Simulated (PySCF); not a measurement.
# singlet CH4As+: levels of theory compared

Aim: a comparison of 6 runs (B3LYP/aug-cc-pVDZ, BHLYP/aug-cc-pVDZ, CAM-B3LYP/aug-cc-pVDZ, M06-2X/aug-cc-pVDZ, M06-L/aug-cc-pVDZ, r2SCAN/aug-cc-pVDZ) of singlet CH4As+. Input form: a Python script.

The results are computed with PySCF 2.14.0.

4 further runs of the same task are left out: 4 set aside as unsound or not needed.

### 1 The structure to begin with

The species is CH4As+ (6 atoms), meant as a singlet with charge +1. As SMILES of the parent species, `C[AsH]`. Geometry: relaxed at PBE0-D4/def2-TZVP. That shape belongs to the parent species and isn't relaxed for this state.

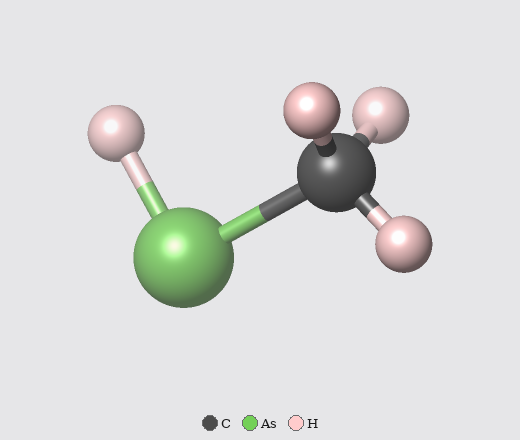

Viewed from a chosen angle; carbon dark grey, arsenic green, hydrogen pink.

### 2 The energy at B3LYP/aug-cc-pVDZ (run 1)

The input, calc.py:

```python
from pyscf import gto, dft

molecule = gto.M(
    atom=[
    ('C', (0.022300, -0.363400, -0.429300)),
    ('As', (0.319400, 0.121300, 1.453800)),
    ('H', (-1.034100, -0.264500, -0.684500)),
    ('H', (0.333200, -1.396000, -0.584800)),
    ('H', (0.601600, 0.288500, -1.085200)),
    ('H', (-0.200200, 1.550100, 1.283800)),
],
    basis='aug-cc-pvdz',
    verbose=4,
    charge=1,
    spin=0,
    max_memory=1860,
)

calc0 = dft.RKS(molecule)
calc0.xc = 'b3lyp'
calc0.grids.level = 5
calc0.conv_tol = 1e-10
calc0.kernel()
if not calc0.converged:
    calc0 = calc0.newton().run(calc0.mo_coeff, calc0.mo_occ)

e_tot = calc0.e_tot
print(f'total energy: {e_tot:.8f} hartree')
```

Launch:

```bash
OMP_NUM_THREADS=1 python calc.py
```

What it wrote:

```text
PySCF version 2.14.0

[... 74 lines left out ...]
converged SCF energy = -2276.05610310965
total energy: -2276.05610311 hartree
```

Run time: 15 s. Hardware: 1 thread of Arm Neoverse V2, shared host; peak memory 0.47 GiB.

### 3 A single-point energy at BHLYP/aug-cc-pVDZ (run 2)

The input, run.py:

```python
from pyscf import gto, dft

mol = gto.M(
    atom='''
C      0.042141    -0.686726    -0.811259
As     0.603579     0.229224     2.747284
H     -1.954166    -0.499833    -1.293518
H      0.629657    -2.638058    -1.105112
H      1.136859     0.545186    -2.050731
H     -0.378323     2.929264     2.426030
''',
    spin=0,
    basis='aug-cc-pvdz',
    max_memory=1860,
    unit='bohr',
    verbose=4,
    charge=1,
)

myscf = dft.RKS(mol, xc='bhandhlyp')
myscf.grids.level = 5
myscf.conv_tol = 1e-10
myscf.kernel()
if not myscf.converged:
    myscf = myscf.newton().run(myscf.mo_coeff, myscf.mo_occ)

energy = myscf.e_tot
print('Final energy', energy)
```

Launch:

```bash
OMP_NUM_THREADS=1 python run.py
```

What it wrote:

```text
PySCF version 2.14.0

[... 74 lines left out ...]
converged SCF energy = -2275.96853072929
Final energy -2275.9685307292925
```

Run time: 14 s. Hardware: 1 thread of Arm Neoverse V2, shared host; peak memory 0.47 GiB.

Runs 3 to 5 aren't shown in full; the table further down has their settings and results.

### 4 The energy at r2SCAN/aug-cc-pVDZ (run 6)

The input, calc.py:

```python
from pyscf import gto, dft

system = gto.Mole()
system.atom = '''
C      0.022300    -0.363400    -0.429300
As     0.319400     0.121300     1.453800
H     -1.034100    -0.264500    -0.684500
H      0.333200    -1.396000    -0.584800
H      0.601600     0.288500    -1.085200
H     -0.200200     1.550100     1.283800
'''
system.verbose = 4
system.max_memory = 1860
system.charge = 1
system.basis = 'aug-cc-pvdz'
system.build()

ks = dft.RKS(system)
ks.xc = 'r2scan'
ks.grids.level = 5
ks.conv_tol = 1e-10
ks.kernel()
if not ks.converged:
    ks = ks.newton().run(ks.mo_coeff, ks.mo_occ)

e_tot = ks.e_tot
print('E = %.10f Eh' % e_tot)
```

Launch:

```bash
OMP_NUM_THREADS=1 python calc.py
```

What it wrote:

```text
PySCF version 2.14.0

[... 77 lines left out ...]
converged SCF energy = -2275.96661353362
E = -2275.9666135336 Eh
```

It took 28 s on 1 thread of Arm Neoverse V2, shared host; peak memory 0.51 GiB.

### 5 Overview of the runs

```
run                  level   energy (Eh)  HOMO energy (eV)  LUMO energy (eV)  HOMO–LUMO gap (eV)  wall time
  1      B3LYP/aug-cc-pVDZ  -2276.056103            -14.77            -11.32                3.45       15 s
  2      BHLYP/aug-cc-pVDZ  -2275.968531            -16.02            -10.02                5.99       14 s
  3  CAM-B3LYP/aug-cc-pVDZ  -2276.102023            -16.30             -9.91                6.39       24 s
  4     M06-2X/aug-cc-pVDZ  -2276.002867            -16.07             -9.85                6.22       28 s
  5      M06-L/aug-cc-pVDZ  -2275.941868            -13.86            -11.63                2.23       29 s
  6     r2SCAN/aug-cc-pVDZ  -2275.966614            -14.07            -11.87                2.20       28 s
```

### 6 What came out

| quantity | value |
| --- | --- |
| run 6: total energy | -2275.96661 Eh |
| run 6: HOMO energy | -14.07 eV |
| run 6: LUMO energy | -11.87 eV |
| run 6: HOMO–LUMO gap | 2.20 eV |

**Reading.** The HOMO–LUMO gap runs from 2.20 eV (r2SCAN/aug-cc-pVDZ) to 6.39 eV (CAM-B3LYP/aug-cc-pVDZ). Totals of different functionals can't be ranked against each other. All runs together took 2.3 min, the longest 29 s.
